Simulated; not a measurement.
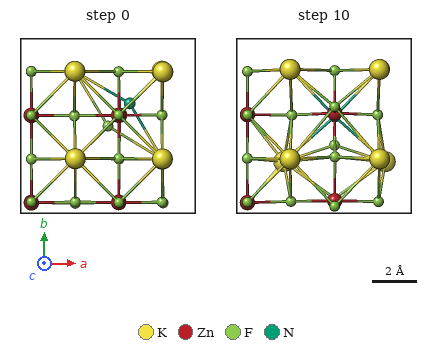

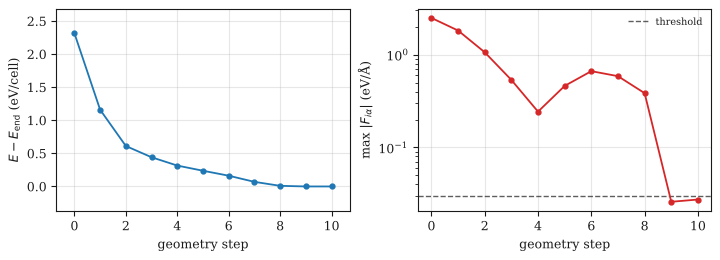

First and last geometry of a relaxation of a defect cell of composition K8Zn8F24N (cell charge +1), with the history of the run. The picture is a ball-and-stick view of the cell of the calculation (origin shifted), seen along the c axis.

Computed with DFT, PBEsol, PAW, plane waves.

Input
```yaml
crystal:
  lattice:
    - [8.104526, 0.000000, 0.000000]
    - [0.000000, 8.104526, 0.000000]
    - [0.000000, 0.000000, 8.104526]
  atoms:
    - { symbol: K, position: [0.002156, 0.000389, 0.000422] }
    - { symbol: K, position: [0.001490, 0.000017, 0.499256] }
    - { symbol: K, position: [0.000174, 0.500551, 0.996706] }
    - { symbol: K, position: [0.998844, 0.500964, 0.501858] }
    - { symbol: K, position: [0.500623, 0.999362, 0.001634] }
    - { symbol: K, position: [0.500336, 0.997334, 0.498671] }
    - { symbol: K, position: [0.503402, 0.497135, 0.001393] }
    - { symbol: K, position: [0.498088, 0.501620, 0.500080] }
    - { symbol: Zn, position: [0.256388, 0.249560, 0.250933], spin: 0.5 }
    - { symbol: Zn, position: [0.250162, 0.248599, 0.747827], spin: 0.5 }
    - { symbol: Zn, position: [0.250729, 0.751605, 0.247387] }
    - { symbol: Zn, position: [0.250312, 0.748844, 0.752621] }
    - { symbol: Zn, position: [0.751447, 0.247296, 0.244641] }
    - { symbol: Zn, position: [0.749298, 0.248413, 0.746115] }
    - { symbol: Zn, position: [0.749802, 0.750234, 0.252127] }
    - { symbol: Zn, position: [0.750577, 0.746917, 0.751797] }
    - { symbol: F, position: [0.250138, 0.250667, 0.999630] }
    - { symbol: F, position: [0.189184, 0.186921, 0.502210], spin: 0.5 }
    - { symbol: F, position: [0.251800, 0.749226, 0.001704] }
    - { symbol: F, position: [0.252773, 0.748476, 0.507088] }
    - { symbol: F, position: [0.750228, 0.248170, 0.999055] }
    - { symbol: F, position: [0.748999, 0.249570, 0.499536] }
    - { symbol: F, position: [0.750758, 0.752905, 0.002161] }
    - { symbol: F, position: [0.751661, 0.752000, 0.498941] }
    - { symbol: F, position: [0.997236, 0.248645, 0.249155] }
    - { symbol: F, position: [0.997083, 0.245260, 0.744418] }
    - { symbol: F, position: [0.001268, 0.744435, 0.246041] }
    - { symbol: F, position: [0.001762, 0.752992, 0.749867] }
    - { symbol: F, position: [0.497027, 0.248468, 0.246583] }
    - { symbol: F, position: [0.498491, 0.250631, 0.755656] }
    - { symbol: F, position: [0.504832, 0.747102, 0.249713] }
    - { symbol: F, position: [0.499203, 0.752368, 0.749910] }
    - { symbol: F, position: [0.252692, 0.999266, 0.248721] }
    - { symbol: F, position: [0.250762, 0.001209, 0.749121] }
    - { symbol: F, position: [0.250114, 0.498385, 0.251058] }
    - { symbol: F, position: [0.250515, 0.498909, 0.752544] }
    - { symbol: F, position: [0.750328, 0.999263, 0.251235] }
    - { symbol: F, position: [0.750290, 0.998065, 0.750457] }
    - { symbol: F, position: [0.749708, 0.498561, 0.248849] }
    - { symbol: F, position: [0.749656, 0.501001, 0.748889] }
    - { symbol: N, position: [0.313296, 0.317000, 0.500411], spin: 0.5 }
  symmetry: { detect: false }
kpoints:
  mp_grid: { grid: [1, 1, 1], shift: [0.25, 0.25, 0.25] }
hamiltonian:
  xc: pbesol
total_charge: 1
magnetization:
  spin_polarized: true
scf:
  occupations: { method: fermi_dirac, width: 0.01 }
relax:
  f_tol: 0.03
  max_steps: 80
  escape_saddle: false
  adjacent_minimum: "off"
output:
  forces: true
  eigenvalues: true
  populations: true
  charged_corrections: { epsilon: 8 }
```

Command:
```bash
dft run in.yaml --threads 7 --pin off --max-ram 13300MiB --runs-dir r --events-out ev --progress --plain
```

Did the run converge, and what did it change?

Answer. It converged. The energy falls by 2.316 eV per cell of the calculation in 10 geometry steps. The largest force component goes from 2.5 to 0.028 eV/Å. The largest move is that of F18, 1.01 Å along [1 −2 0]. Largest moves by element: F 1.01 Å, N 0.79 Å, K 0.37 Å, Zn 0.17 Å. The lattice vectors keep their values. Some distances before and after: K4–F18 2.976 → 4.081 Å, K8–N41 2.117 → 3.019 Å, K2–K6 4.062 → 3.389 Å, K2–F34 2.860 → 3.372 Å. Bond angles that change, for instance: K2–F18–N41 178.1° → 108.7°, K4–N41–F18 76.7° → 135.8°, K8–N41–F18 178.5° → 137.2°.

```csv
step,"E − E(0), meV/atom","largest force component, eV/Å"
0,0.00,2.4846
1,-28.20,1.8188
2,-41.57,1.0604
3,-45.72,0.5340
4,-48.79,0.2431
5,-50.70,0.4605
6,-52.52,0.6637
7,-54.79,0.5862
8,-56.25,0.3846
9,-56.49,0.0260
10,-56.49,0.0275
```

Limits of the set-up: the periodic images lie only 8.1 Å apart, so the values are limited by the cell's size; the cell is charged, on a uniform background, and energies carry no finite-size correction.

Timing: the PBEsol relaxation behind this (41 atoms in its input) took 78 s (wall time) on 7 threads of Arm Neoverse V2. The host was shared, so the time is rough. The program was a development build.
